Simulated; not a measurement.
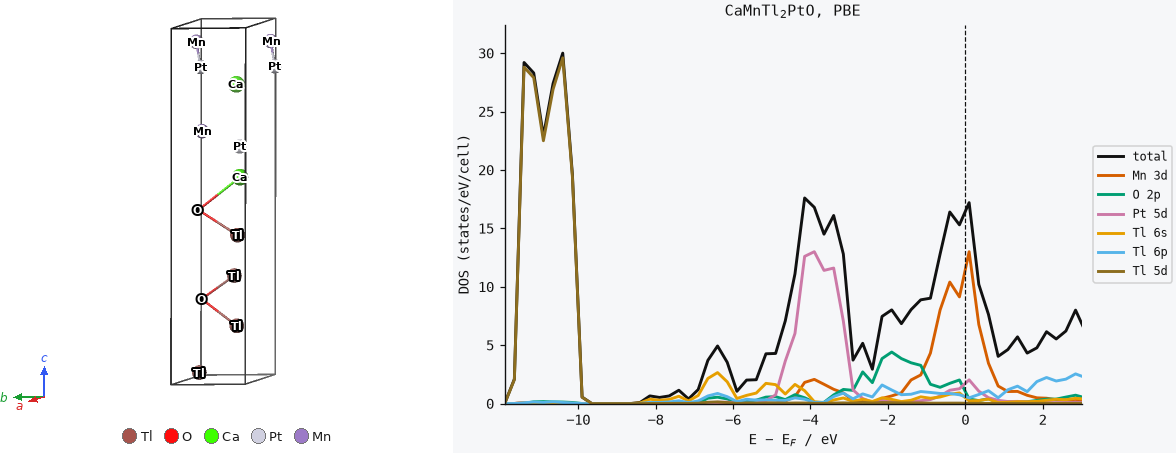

Density of states, beside the structure. Energies are counted from the Fermi level. The partial curves are projected on Löwdin-orthogonalised atomic shells.

This input was run:

```
crystal:
  lattice:
    - [4.015446, -0.009105, -0.003453]
    - [2.015606, -3.423578, 0.014224]
    - [-0.016693, -0.089042, 19.073926]
  atoms:
    - { symbol: Tl, position: [0.577336, 0.789068, 0.022571] }
    - { symbol: Tl, position: [0.889561, 0.159728, 0.160951] }
    - { symbol: Tl, position: [0.22393, 0.461382, 0.28437] }
    - { symbol: Tl, position: [0.913268, 0.141593, 0.416114] }
    - { symbol: O, position: [0.602809, 0.74873, 0.229718] }
    - { symbol: O, position: [0.585808, 0.799589, 0.479157] }
    - { symbol: Ca, position: [0.734129, 0.181579, 0.574125] }
    - { symbol: Ca, position: [0.083426, 0.493288, 0.81755] }
    - { symbol: Pt, position: [0.064279, 0.454586, 0.642344] }
    - { symbol: Pt, position: [0.406153, 0.845046, 0.875491] }
    - { symbol: Mn, position: [0.429052, 0.816917, 0.696112] }
    - { symbol: Mn, position: [0.778012, 0.155689, 0.93001] }
kpoints:
  mp_grid: { grid: [5, 5, 1], shift: [0.5, 0.5, 0.5] }
magnetization:
  spin_polarized: false
scf:
  occupations: { method: gaussian, width: 0.0144 }
  lower_state_search: "off"
  max_iter: 200
hamiltonian:
  pseudopotentials: { kind: paw }
  xc: pbe
basis:
  ecutwfc: 420
  fft_grid_basis: typed
output:
  forces: true
  stress: true
  eigenvalues: true
  populations: true
  elf: true
  write_potential: true
  volumetric_format: npy
  dos:
    e_range: [-12, 8]
    de: 0.05
    projected: { site_lists: { Ca: [Ca], Mn: [Mn], O: [O], Pt: [Pt], Tl: [Tl] } }
    method: { smearing: { sigma: 0.1, scheme: gaussian } }
checkpoint:
  read: saved_state
```

Run as:
```bash
dft run input.yaml --threads 2 --pin off --max-ram 2560MiB --backend cpu --events-out ev --progress --plain --runs-dir out
```

> Metal or insulator, and how many states lie at the Fermi level?

It is a metal. The density of states at the Fermi level is about 16 per eV and cell (mean within 0.25 eV), or 1.4 per atom.

> What carries the states at the Fermi level?

By projected weight, the states within 0.3 eV of the Fermi level are Mn 3d (70 %).

> Where is the centre of the Mn 3d band?

Over the range shown, the centre of the Mn 3d weight lies 0.6 eV below the Fermi level, and about 60 % of the shell is filled.

The run has no spin polarisation, so a magnetic state may lie lower. The atoms aren't at rest in this cell (largest force 5.2 eV/Å), so the relaxed material can differ. Spin-orbit coupling is left out, which matters for Tl and Pt.

Timing: the run behind this (12 atoms in its input) took 26 s on 2 threads (processor not recorded). The program was a development build.
